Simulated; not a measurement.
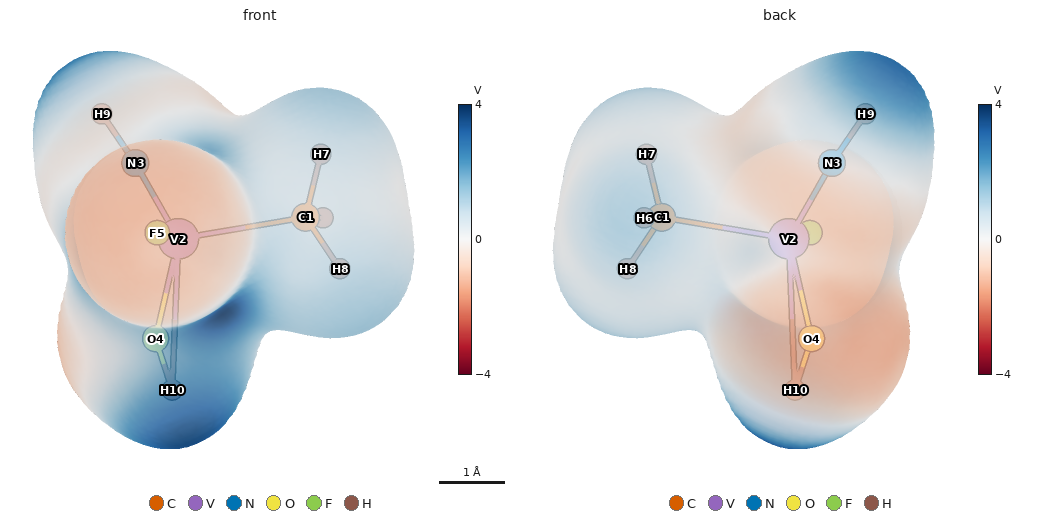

Figure. CH5FNOV. The electrostatic potential painted on the density surface at 0.004 e/bohr³, seen from the front and from behind; the colour scale runs from red (negative) to blue (positive).

Geometry: PBE0-D4/def2-TZVP.

Theory: RKS PBE0-D4/def2-TZVPP.

```xyz
10

C    -1.2867   -0.1607   -0.3861
V     0.5562    0.3277    0.2373
N     0.7712   -0.6386    1.4983
O     1.6721   -0.1851   -1.0394
F     0.5284    2.0253    0.6221
H    -1.3522   -1.2249   -0.6109
H    -1.9917    0.0957    0.4080
H    -1.4932    0.4359   -1.2808
H     0.9633   -1.1134    2.3698
H     1.7158    0.3868   -1.8153
```

> Which sites attract a positive test charge, and which a negative one?

A positive charge is drawn to the negative regions and a negative charge to the positive ones. The most negative region (about −1.5 V) lies over O4, the most positive (about +3.6 V) over V2 and H10. O4 is a likely acceptor of a hydrogen bond.

Timing: the PBE0-D4/def2-TZVPP single point behind this (10 atoms in its input) took 2.4 s of wall time on 4 threads of Intel Xeon Platinum 8581C. Command: `dft run in.yaml --threads 4 --pin off --events-out ev --progress --plain --max-ram 10444MiB`. The host was shared with other jobs. The program was a development build.
